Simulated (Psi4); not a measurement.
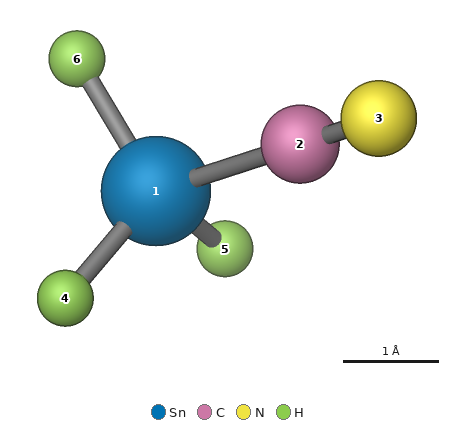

The structure (ball-and-stick view, seen at a tilt; atoms are numbered from 1 in the order of the input). Sticks mark near contacts. Bond lengths as drawn: C–N 1.14 Å, C–Sn 2.09 Å and H–Sn 1.65 Å.

## CH₃NSn: polarizability calculation

The run: polarizability calculation of CH₃NSn (Sn(CN)H3), SMILES [H][Sn]([H])([H])[C]#N. Method and program: GAM/STO-3G, RKS, ZORA (Psi4 1.11).

The geometry comes from this level: GFN2-xTB.

Input (run.py)
```python
import psi4

psi4.set_memory(1600000000)
psi4.set_num_threads(1)
psi4.set_output_file('ch3nsn.out', False)

geom = psi4.geometry("""
Sn    -0.010460    -0.006080    -0.642850
C      0.020990     0.015810     1.442250
N      0.043070     0.024080     2.584360
H      1.562680    -0.004980    -1.151110
H     -0.812930     1.354320    -1.132680
H     -0.803360    -1.383140    -1.099970
symmetry c1
""")

options = {'reference': 'rks', 'scf_type': 'pk', 'relativistic': 'zora'}
psi4.set_options(options)

E = psi4.properties("gam/STO-3G", properties=['dipole_polarizabilities'], molecule=geom)
print('E =', round(E, 9))
for k, v in sorted(psi4.core.scalar_variables().items()):
    print(f'{k:45s} {v:18.10f}')
```

Run on 1 thread of Intel Xeon (Granite Rapids), 64 GiB of memory available, shared host.

Run as:
```bash
python run.py
```

What the program printed
```
Psi4 1.11 release

   => Loading Basis Set <=

    Name: STO-3G
    Role: ORBITAL
    Keyword: BASIS

         ---------------------------------------------------------
                                   SCF
                              RKS Reference
                        1 Threads,   1525 MiB Core
         ---------------------------------------------------------

  ==> Geometry <==

    Molecular point group: c1
    Full point group: C1

    Geometry (in Angstrom), charge = 0, multiplicity = 1:

       Center              X                  Y                   Z               Mass
    ------------   -----------------  -----------------  -----------------  -----------------
         SN          -0.007416839231    -0.004494303156    -0.461599678069   119.902201630000
         C            0.024033160769     0.017395696844     1.623500321931    12.000000000000
         N            0.046113160769     0.025665696844     2.765610321931    14.003074004430
         H            1.565723160769    -0.003394303156    -0.969859678069     1.007825032230
         H           -0.809886839231     1.355905696844    -0.951429678069     1.007825032230
         H           -0.800316839231    -1.381554303156    -0.918719678069     1.007825032230

  Running in c1 symmetry.

  Rotational constants: A =      2.23154  B =      0.09868  C =      0.09868 [cm^-1]
  Rotational constants: A =  66899.89123  B =   2958.46537  C =   2958.38041 [MHz]
  Nuclear repulsion =  207.457250170398538

  Charge       = 0
  Multiplicity = 1
  Electrons    = 66
  Nalpha       = 33
  Nbeta        = 33

  ==> Algorithm <==

  SCF Algorithm Type is PK.
  DIIS enabled.
  MOM disabled.
  Fractional occupation disabled.
  Guess Type is SAD.
  Energy threshold   = 1.00e-06
  Density threshold  = 1.00e-06
  Integral threshold = 1.00e-12

  ==> Primary Basis <==

  Basis Set: STO-3G
    Blend: STO-3G
    Number of shells: 20
    Number of basis functions: 40
    Number of Cartesian functions: 42
    Spherical Harmonics?: true
    Max angular momentum: 2

  ==> DFT Potential <==

   => LibXC <=

    Version 7.1.2

   => Composite Functional: GAM <=

   GAM GGA Minessota Exchange-Correlation Functional

    Deriv               =              1
    GGA                 =           TRUE
    Meta                =          FALSE

    Exchange Hybrid     =          FALSE
    MP2 Hybrid          =          FALSE

   => Exchange Functionals <=

    1.0000     XC_GGA_X_GAM

   => Correlation Functionals <=

    1.0000     XC_GGA_C_GAM

   => LibXC Density Thresholds  <==

    XC_GGA_C_GAM:  1.00E-14
    XC_GGA_X_GAM:  1.00E-14

   => Molecular Quadrature <=

    Radial Scheme          =       TREUTLER
    Pruning Scheme         =           NONE
    Nuclear Scheme         =       TREUTLER

    Blocking Scheme        =         OCTREE
    BS radius alpha        =              1
    Pruning alpha          =              1
    Radial Points          =             75
    Spherical Points       =            302
    Total Points           =         127723
    Total Blocks           =           1003
    Max Points             =            256
    Max Functions          =             39
    Weights Tolerance      =       1.00E-15

  ==> Integral Setup <==

  Using in-core PK algorithm.
   Calculation information:
      Number of atoms:                   6
      Number of AO shells:              20
      Number of primitives:             60
      Number of atomic orbitals:        42
      Number of basis functions:        40

      Integral cutoff                 1.00e-12
      Number of threads:                 1

  Performing in-core PK
  Using 673220 doubles for integral storage.
  We computed 19104 shell quartets total.
  Whereas there are 22155 unique shell quartets.

  ==> DiskJK: Disk-Based J/K Matrices <==

    J tasked:                  Yes
    K tasked:                   No
    wK tasked:                  No
    Memory [MiB]:             1048
    Schwarz Cutoff:          1E-12

  Cached 100.0% of DFT collocation blocks in 0.093 [GiB].

 OEINTS: Using relativistic (ZORA) kinetic integrals.

        ____  ____  ___  ___
       /_  / / __ \/ _ \/ _ |
        / /_/ /_/ / , _/ __ |
       /___/\____/_/|_/_/ |_|
      ========================

  ==> ZORA Details <==
    Total number of grid points: 1398640
    Total number of batches: 9038
    Using 1 thread(s)

  Minimum eigenvalue in the overlap matrix is 1.5081741346E-01.
  Reciprocal condition number of the overlap matrix is 7.6516721816E-02.
    Using symmetric orthogonalization.

  ==> Pre-Iterations <==

  SCF Guess: Superposition of Atomic Densities via on-the-fly atomic UHF (no occupation information).

   -------------------------
    Irrep   Nso     Nmo
   -------------------------
     A         40      40
   -------------------------
    Total      40      40
   -------------------------

  ==> Iterations <==

                        Total Energy        Delta E     RMS |[F,P]|

   @RKS iter SAD: -6244.89086637630498   -6.24489e+03   0.00000e+00
   @RKS iter   1: -6247.54805387153465   -2.65719e+00   1.29989e-02 ADIIS/DIIS
   @RKS iter   2: -6247.29793618559415    2.50118e-01   2.22356e-02 ADIIS/DIIS
   @RKS iter   3: -6247.68843596406805   -3.90500e-01   9.10894e-03 ADIIS/DIIS
   @RKS iter   4: -6247.76405080211043   -7.56148e-02   5.67553e-04 ADIIS/DIIS
   @RKS iter   5: -6247.76449763559776   -4.46833e-04   6.57223e-05 DIIS
   @RKS iter   6: -6247.76450190726882   -4.27167e-06   1.34017e-05 DIIS
   @RKS iter   7: -6247.76450222205676   -3.14788e-07   3.98346e-07 DIIS
  Energy and wave function converged.

  ==> Post-Iterations <==

   Electrons on quadrature grid:
      Ntotal   =   65.9999991211 ; deviation = -8.789e-07

    Orbital Energies [Eh]
    ---------------------

    Doubly Occupied:

       1A   -1074.496351     2A   -161.166314     3A   -145.993489
       4A   -145.993230     5A   -145.993230     6A    -30.826663
       7A    -25.875159     8A    -25.874083     9A    -25.874080
      10A    -17.397427    11A    -17.396904    12A    -17.396903
      13A    -17.396140    14A    -17.396137    15A    -13.825514
      16A     -9.727316    17A     -4.400052    18A     -3.030832
      19A     -3.028214    20A     -3.028209    21A     -0.788019
      22A     -0.642685    23A     -0.638186    24A     -0.638166
      25A     -0.621644    26A     -0.621637    27A     -0.428955
      28A     -0.317961    29A     -0.268496    30A     -0.268393
      31A     -0.231321    32A     -0.231298    33A     -0.197179

    Virtual:

      34A      0.109379    35A      0.109466    36A      0.161759
      37A      0.195693    38A      0.268085    39A      0.268477
      40A      0.882387

    Final Occupation by Irrep:
              A
    DOCC [    33 ]
    NA   [    33 ]
    NB   [    33 ]

  @RKS Final Energy: -6247.76450222205676

   => Energetics <=

    Nuclear Repulsion Energy =            207.4572501703985381
    One-Electron Energy =               -8969.1124232748497889
    Two-Electron Energy =                2694.8357418919117663
    DFT Exchange-Correlation Energy =    -180.9450710095165960
    Empirical Dispersion Energy =           0.0000000000000000
    VV10 Nonlocal Energy =                  0.0000000000000000
    Total Energy =                      -6247.7645022220567625

Computation Completed

Properties will be evaluated at   0.000000,   0.000000,   0.000000 [a0]

Properties computed using the GAM density matrix

 Multipole Moments:

 ------------------------------------------------------------------------------------
     Multipole            Electronic (a.u.)      Nuclear  (a.u.)        Total (a.u.)
 ------------------------------------------------------------------------------------

 L = 1.  Multiply by 2.5417464519 to convert [e a0] to [Debye]
 Dipole X            :         -0.1216119            0.0976395           -0.0239724
 Dipole Y            :         -0.0705089            0.0572133           -0.0132955
 Dipole Z            :         -7.4616294            6.0098606           -1.4517689
 Magnitude           :                                                    1.4520276

 ------------------------------------------------------------------------------------

         ---------------------------------------------------------
                       CPSCF Linear Response Solver
         ---------------------------------------------------------

   ==> Requested Responses <==

    Dipole polarizabilities

   ==> Coupled-Perturbed RKS Solver <==

    Maxiter             =         100
    Convergence         =   1.000E-06
    Number of equations =           3
   -----------------------------------------------------
     Iter   Residual RMS      Max RMS  Remain  Time [s]
   -----------------------------------------------------
    Guess      3.091e+00    4.009e+00       3         0
        1      6.566e-01    1.417e+00       3         0
        2      1.564e-01    1.825e-01       3         1
        3      1.932e-02    2.167e-02       3         1
        4      2.402e-03    2.791e-03       3         1
        5      2.721e-04    3.249e-04       3         1
        6      1.344e-05    1.463e-05       3         2
        7      1.839e-06    2.413e-06       2         2
        8      3.619e-07    8.912e-08       0         2
   -----------------------------------------------------

    Solver has converged.

   ==> Response Properties <==

    => Dipole polarizabilities <=

              X          Y          Z
    ----- ---------- ---------- ----------
      X     16.01882    0.01000    0.26559
      Y      0.01000   16.01512    0.11694
      Z      0.26559    0.11694   31.02934

	total time  =          6 seconds =       0.10 minutes
```

Standard output
```
E = -6247.764502222
CURRENT ENERGY                                  -6247.7645022221
CURRENT REFERENCE ENERGY                        -6247.7645022221
DD SOLVATION ENERGY                                 0.0000000000
DFT FUNCTIONAL TOTAL ENERGY                     -6247.7645022221
DFT TOTAL ENERGY                                -6247.7645022221
DFT VV10 ENERGY                                     0.0000000000
DFT XC ENERGY                                    -180.9450710095
DIPOLE POLARIZABILITY XX                           16.0188228418
DIPOLE POLARIZABILITY XY                            0.0099980215
DIPOLE POLARIZABILITY XZ                            0.2655883247
DIPOLE POLARIZABILITY YX                            0.0099980571
DIPOLE POLARIZABILITY YY                           16.0151182427
DIPOLE POLARIZABILITY YZ                            0.1169411226
DIPOLE POLARIZABILITY ZX                            0.2655886065
DIPOLE POLARIZABILITY ZY                            0.1169412280
DIPOLE POLARIZABILITY ZZ                           31.0293412925
GRID ELECTRONS ALPHA                               32.9999995606
GRID ELECTRONS BETA                                32.9999995606
GRID ELECTRONS TOTAL                               65.9999991211
NUCLEAR REPULSION ENERGY                          207.4572501704
ONE-ELECTRON ENERGY                             -8969.1124232748
PCM POLARIZATION ENERGY                             0.0000000000
PE ENERGY                                           0.0000000000
SCF ITERATION ENERGY                            -6247.7645022221
SCF ITERATIONS                                      7.0000000000
SCF TOTAL ENERGY                                -6247.7645022221
TWO-ELECTRON ENERGY                              2694.8357418919
XC GRID RADIAL POINTS                              75.0000000000
XC GRID SPHERICAL POINTS                          302.0000000000
XC GRID TOTAL POINTS                           127723.0000000000
```

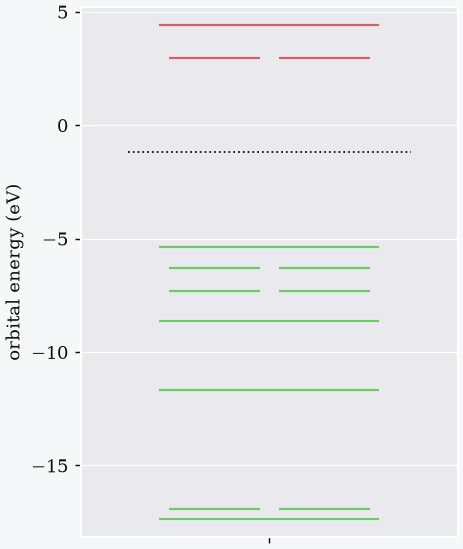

Orbital energies near the frontier; the dotted line parts filled from empty levels, and levels within 0.02 eV of each other stand side by side. Highest filled −5.37 eV, lowest empty 2.98 eV, 8.35 eV apart.

Summary

| quantity | value |
| --- | --- |
| outcome | converged |
| total energy | −6247.764502 hartree |
| basis functions | 40 |
| HOMO | −5.37 eV |
| LUMO | 2.98 eV |
| dipole moment | 3.69 D |
| wall time | 6.9 s |
| peak memory | 0.48 GiB |
